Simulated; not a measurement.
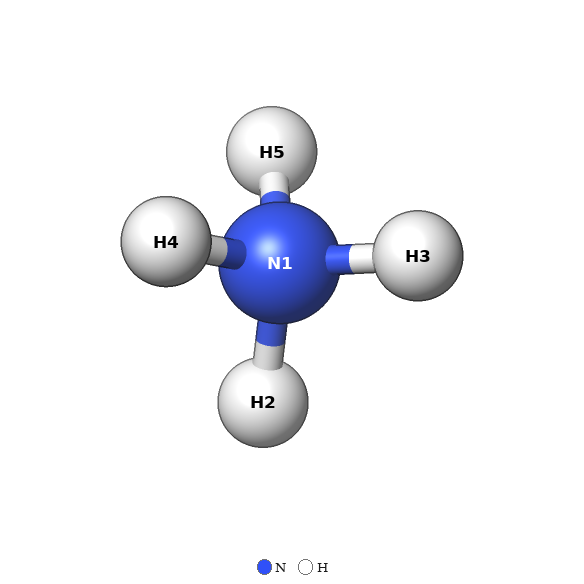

Numbered structure. State: charge +1, singlet. Computed geometry: PBE0-D4/def2-TZVP optimisation. No frequency run is at hand to confirm it as a minimum.

Estimate the angles H2–N1–H3.

| angle | degrees |
| --- | --- |
| H2–N1–H3 | 109.5 |

The PBE0-D4/def2-TZVP relaxation behind this (5 atoms in its input) took 1.2 s on 2 threads (processor not recorded). The program was a development build.
